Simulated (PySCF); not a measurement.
# Geometry relaxation, with input and output: C$_{2}$H$_{8}$OSi

C$_{2}$H$_{8}$OSi, SMILES C[SiH](C)O, computed with PBE0-D3(BJ)/def2-SVPD geometry optimisation, gas phase (PySCF 2.14.0).

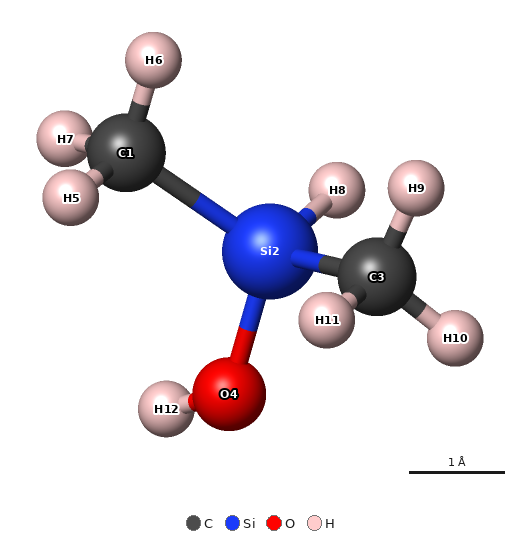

**Figure 1.** The input geometry (ball-and-stick view, seen at a tilt; atoms are numbered from 1 in the order of the input). Bond lengths as drawn: C–H 1.08 to 1.09 Å, C–Si 1.89 to 1.90 Å, H–O 0.95 Å, H–Si 1.47 Å and O–Si 1.63 Å.

### Input file
```
{"job": {"xc": "PBE0", "basis": "def2-SVPD", "d3": "d3bj", "grid": 2, "kind": "geom"}, "charge": 0, "multiplicity": 1}
C      0.201027     0.580281     1.497546
Si    -0.541744    -0.189083    -0.075532
C      0.474101     0.250002    -1.611673
O     -0.485875    -1.820654    -0.019076
H      1.218299     0.236645     1.666143
H      0.229830     1.662877     1.434621
H     -0.379946     0.324206     2.379703
H     -1.940870     0.246308    -0.204553
H      0.458493     1.318550    -1.800594
H      0.078863    -0.248459    -2.490696
H      1.511313    -0.052711    -1.502915
H     -0.823490    -2.307963     0.727025
```

The first line tells a small driver script what to run in PySCF; the rest is the geometry in Å.

Run as:
```bash
OMP_NUM_THREADS=1 python <driver script> task.json out
```

### Log
```
step   0  E = -445.31272694  max force = 0.028593
step   1  E = -445.31589748  max force = 0.003049
step   2  E = -445.31605892  max force = 0.001540
step   3  E = -445.31607679  max force = 0.000289
step   4  E = -445.31608383  max force = 0.000342
optimisation converged
```

### Trajectory as extended XYZ (Å, eV, eV/Å), 5 frames, from step=0 to step=4
```
12
Properties=species:S:1:pos:R:3:forces:R:3 step=0 energy=-12117.57651
C     0.2010    0.5803    1.4975   -0.3350  -0.4065  -0.6622
Si   -0.5417   -0.1891   -0.0755    1.0296   1.4627  -0.0372
C     0.4741    0.2500   -1.6117   -0.5450  -0.0766   0.6978
O    -0.4859   -1.8207   -0.0191    0.1503  -1.4703  -0.0568
H     1.2183    0.2366    1.6661    0.4428  -0.1932  -0.0050
H     0.2298    1.6629    1.4346   -0.0333   0.5609  -0.0913
H    -0.3800    0.3242    2.3797   -0.3045  -0.1255   0.3691
H    -1.9409    0.2463   -0.2046   -0.4646   0.2420  -0.0754
H     0.4585    1.3186   -1.8006   -0.0217   0.5324  -0.0826
H     0.0789   -0.2485   -2.4907   -0.2407  -0.2519  -0.3876
H     1.5113   -0.0527   -1.5029    0.4430  -0.1707   0.1534
H    -0.8235   -2.3080    0.7270   -0.1210  -0.1032   0.1777
12
Properties=species:S:1:pos:R:3:forces:R:3 step=1 energy=-12117.66279
C     0.2928    0.5533    1.4677    0.0397   0.0168   0.0348
Si   -0.4755   -0.1974   -0.0701   -0.1471   0.0622  -0.0108
C     0.4082    0.3129   -1.6337    0.1568  -0.1253  -0.0001
O    -0.4144   -1.8827   -0.0112    0.0701   0.1443  -0.0987
H     1.3276    0.2055    1.6123   -0.0235  -0.0012  -0.0274
H     0.3151    1.6528    1.3968   -0.0197  -0.0294  -0.0273
H    -0.2779    0.2977    2.3744   -0.0003  -0.0120  -0.0392
H    -1.9078    0.2509   -0.1554    0.0334  -0.0454   0.0549
H     0.3599    1.4006   -1.7956   -0.0415  -0.0229   0.0695
H    -0.0267   -0.1806   -2.5158   -0.0199  -0.0001   0.0426
H     1.4704    0.0264   -1.5805   -0.0150   0.0167  -0.0324
H    -0.8149   -2.3258    0.7373   -0.0329  -0.0035   0.0342
12
Properties=species:S:1:pos:R:3:forces:R:3 step=2 energy=-12117.66718
C     0.2922    0.5560    1.4639    0.0199   0.0147   0.0342
Si   -0.4804   -0.1915   -0.0694   -0.0429   0.0170  -0.0121
C     0.4135    0.3064   -1.6271    0.0792  -0.0496  -0.0159
O    -0.4117   -1.8736   -0.0205    0.0193   0.0123  -0.0098
H     1.3278    0.2096    1.6000   -0.0053   0.0005  -0.0148
H     0.3089    1.6546    1.3911   -0.0101  -0.0016  -0.0055
H    -0.2755    0.2954    2.3700    0.0003  -0.0025  -0.0036
H    -1.9131    0.2483   -0.1429    0.0028  -0.0103   0.0165
H     0.3606    1.3942   -1.7809   -0.0132   0.0111   0.0060
H    -0.0269   -0.1861   -2.5060   -0.0159   0.0077   0.0062
H     1.4755    0.0204   -1.5779   -0.0194   0.0069   0.0005
H    -0.8140   -2.3201    0.7261   -0.0146  -0.0062  -0.0017
12
Properties=species:S:1:pos:R:3:forces:R:3 step=3 energy=-12117.66767
C     0.2922    0.5587    1.4642    0.0000   0.0026   0.0067
Si   -0.4818   -0.1902   -0.0687    0.0004   0.0059  -0.0035
C     0.4167    0.3036   -1.6258    0.0112  -0.0047  -0.0026
O    -0.4109   -1.8720   -0.0235    0.0085  -0.0109   0.0149
H     1.3292    0.2152    1.5947    0.0028   0.0028  -0.0053
H     0.3039    1.6573    1.3905   -0.0050   0.0019  -0.0005
H    -0.2722    0.2954    2.3714    0.0030  -0.0022   0.0010
H    -1.9152    0.2459   -0.1374   -0.0018   0.0007   0.0008
H     0.3625    1.3919   -1.7779    0.0002   0.0028  -0.0049
H    -0.0273   -0.1876   -2.5035   -0.0067   0.0049  -0.0011
H     1.4776    0.0169   -1.5768   -0.0032  -0.0015   0.0053
H    -0.8180   -2.3213    0.7190   -0.0094  -0.0024  -0.0109
12
Properties=species:S:1:pos:R:3:forces:R:3 step=4 energy=-12117.66786
C     0.2923    0.5609    1.4643   -0.0052  -0.0028  -0.0061
Si   -0.4818   -0.1902   -0.0679    0.0097  -0.0026   0.0011
C     0.4183    0.3021   -1.6247   -0.0168   0.0115   0.0019
O    -0.4098   -1.8721   -0.0236    0.0079  -0.0075   0.0176
H     1.3312    0.2214    1.5908    0.0035   0.0044  -0.0003
H     0.2988    1.6595    1.3902   -0.0027   0.0016   0.0016
H    -0.2685    0.2948    2.3728    0.0042  -0.0026   0.0021
H    -1.9158    0.2438   -0.1353   -0.0019   0.0035  -0.0040
H     0.3648    1.3906   -1.7769    0.0057  -0.0021  -0.0038
H    -0.0277   -0.1878   -2.5021    0.0008   0.0012  -0.0025
H     1.4786    0.0141   -1.5751    0.0033  -0.0045   0.0022
H    -0.8237   -2.3235    0.7139   -0.0087  -0.0003  -0.0100
```

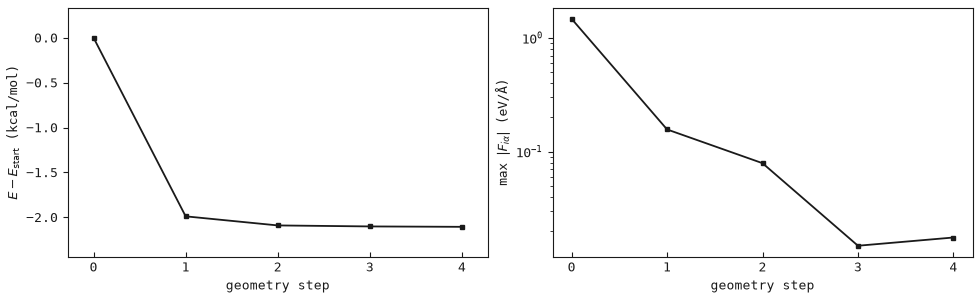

**Figure 2.** Progress of the relaxation, step by step (steps are counted from 0).

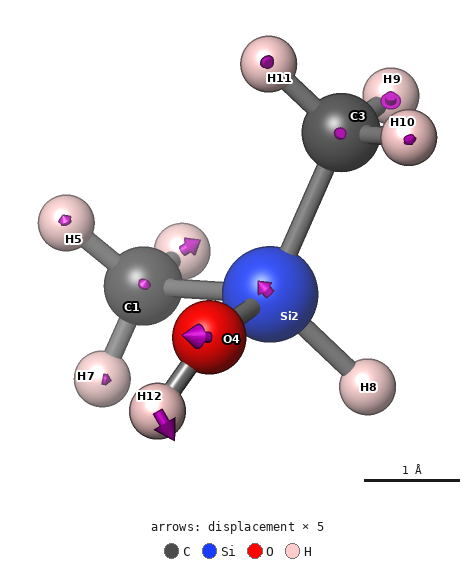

**Figure 3.** The starting structure with the displacements as pink arrows, magnified 5 times (ball-and-stick view, seen at a tilt). The two geometries are laid on each other by the best rigid fit. The atom that moves furthest after the best rigid fit is H12 (0.074 Å). Largest moves by element: H 0.074 Å, O 0.073 Å, Si 0.041 Å, C 0.020 Å. Distances before and after: Si2–O4 1.634 → 1.684 Å, Si2–H8 1.471 → 1.500 Å, Si2–C3 1.893 → 1.865 Å, C1–Si2 1.902 → 1.874 Å. Among the angles that change: Si2–O4–H12 121.7° → 118.2°. After 4 geometry steps the energy has fallen by 2.11 kcal/mol. Largest force component: 1.5 eV/Å at the start, 0.018 eV/Å at the end. (Atoms are counted from 1 in the order of the input.)

### Key numbers

- outcome: converged
- total energy: −445.316084 hartree
- dipole moment: 1.21 D
- point group: C1
- hardware: 1 CPU thread, shared host
- wall time: 46 s
- peak memory: 0.59 GiB

Hardware used: one thread of Arm Neoverse V2. The machine was shared with other jobs.
